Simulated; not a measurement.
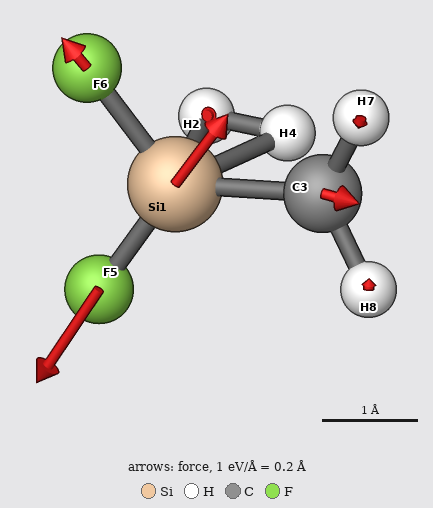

Starting geometry of CH₄F₂Si with the computed forces as red arrows. A ball-and-stick model, seen at a tilt.

Level of theory: RKS revPBE-D4/def2-SVP.

The input:
```yaml
crystal:
  periodic: [false, false, false]
  atoms:
    - {symbol: Si, position_ang: [-0.426375, 0.289673, 0.482460]}
    - {symbol: H, position_ang: [0.046054, -1.272455, 1.034856]}
    - {symbol: C, position_ang: [0.418024, 0.376168, -0.969777]}
    - {symbol: H, position_ang: [0.536093, -1.067107, 0.210146]}
    - {symbol: F, position_ang: [-0.071728, 0.947998, 1.770000]}
    - {symbol: F, position_ang: [-1.923476, -0.187703, 0.509253]}
    - {symbol: H, position_ang: [-0.064155, 0.098435, -1.942932]}
    - {symbol: H, position_ang: [1.341733, 1.010003, -0.978203]}
basis:
  gaussian: {orbitals: def2-SVP}
hamiltonian: {xc: {name: revPBE}, dispersion: d4}
saddle:
  f_tol: 0.02
  max_steps: 40
  mode_guess:
    - [-0.0637, 0.4090, -0.2879]
    - [0.1759, -0.1343, -0.1498]
    - [-0.0737, 0.2468, -0.1107]
    - [-0.1509, -0.3802, 0.6236]
    - [0.0194, -0.1323, -0.0117]
    - [0.0829, -0.0744, 0.0330]
    - [-0.0137, 0.0301, -0.0629]
    - [0.0239, 0.0352, -0.0336]
```

Run as
```bash
dft run in.yaml --threads 2 --pin off --events-out ev --progress --plain --max-ram 4352MiB
```

Is this structure relaxed? If not, where do the atoms go?

Answer. It isn't relaxed: the largest force vector, on F5, is 6.48 eV/Å. The final displacements follow the starting forces only in part (cosine between the two patterns 0.55). The energy falls by 56.2 kJ/mol in 10 geometry steps. The largest force component goes from 5.5 to 0.00072 eV/Å. The atom that moves furthest after the best rigid fit is H2 (0.14 Å). Largest moves by element: H 0.14 Å, F 0.13 Å, Si 0.07 Å, C 0.06 Å. Near-neighbour distances that change, for instance: Si1–H2 1.723 → 1.870 Å, Si1–F5 1.489 → 1.623 Å, Si1–C3 1.682 → 1.745 Å, Si1–F6 1.572 → 1.623 Å. Among the angles between lasting bonds that change: C3–Si1–H4 67.4° → 62.3°, H7–C3–H8 119.2° → 115.6°, C3–Si1–F6 120.6° → 124.2°.

Run time: the run behind this (8 atoms in its input) took 29 s of wall time on 2 threads of AMD EPYC 9R45. The host was shared, and the program was a development build.
